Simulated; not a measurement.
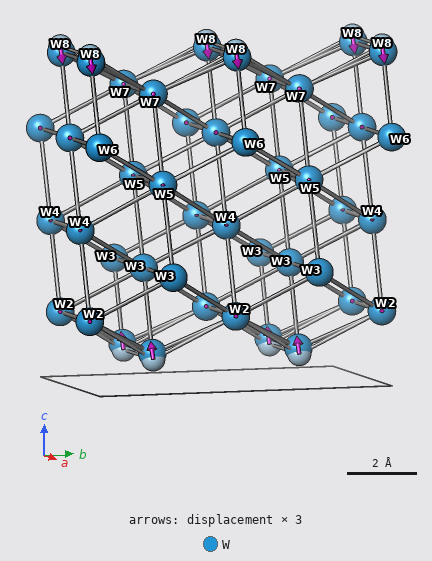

A relaxation of a slab of composition W (cut from the Im-3m phase). The starting structure is drawn faded, the final one solid; purple arrows show the displacements, 3 times their true length.

A ball-and-stick model of the 2 × 2 repeat of the cell, outlined in the plane, without the vacuum, seen slightly off an axis.

The slab is the (2 1 1) face of W.

Computed with an electronic-structure code, DFT PBE, scalar-relativistic, plane waves, PAW.

Input
```yaml
crystal:
  lattice:
    - [2.7570339087, 0.0, 0.0]
    - [0.0, 4.5022175199, 0.0]
    - [0.0, 0.0, 24.0977477397]
  atoms:
    - { symbol: W, position: [0.3333333333, 0.5, 0.3112324057] }
    - { symbol: W, position: [0.6666666667, 0.0, 0.365166004] }
    - { symbol: W, position: [0.0, 0.5, 0.4190996024] }
    - { symbol: W, position: [0.3333333333, 0.0, 0.4730332008] }
    - { symbol: W, position: [0.6666666667, 0.5, 0.5269667992] }
    - { symbol: W, position: [0.0, 0.0, 0.5809003976] }
    - { symbol: W, position: [0.3333333333, 0.5, 0.634833996] }
    - { symbol: W, position: [0.6666666667, 0.0, 0.6887675943] }
basis:
  ecutwfc: 420
kpoints:
  mp_grid: { grid: [12, 8, 1] }
hamiltonian:
  xc: pbe
scf:
  occupations: { method: gaussian, width: 0.1 }
output:
  forces: true
  eigenvalues: true
relax:
  adjacent_minimum: "off"
  f_tol: 0.02
  max_steps: 60
efield:
  axis: 3
  dipole_correction: true
  ramp_width: 0.04
```

Run as
```bash
dft run input.yaml --threads 4 --pin off --max-ram 9216MiB --backend cpu --events-out ev --progress --plain --runs-dir out
```

Q: What happened in the run?

A: The largest moves relative to the structure's centre, 0.19 Å, are those of W1 and W8. W8 goes at 25° to the normal (−c side). The lattice vectors keep their values. Some distances before and after: W1–W3 2.757 → 2.554 Å, W1–W2 3.184 → 3.075 Å, W1–W3 (another image) 3.184 → 3.112 Å, W1–W2 (another image) 2.757 → 2.691 Å. Among the angles between lasting bonds that change: W2–W1–W2 109.5° → 113.6°, W2–W1–W3 70.5° → 74.1°. After 6 geometry steps the energy has fallen by 0.480 eV per cell of the calculation. Largest force component: 2.1 eV/Å at the start, 0.0035 eV/Å at the end. Cost: 2.3 min on 4 threads of Arm Neoverse V1 (shared host), peak memory 1.1 GiB.
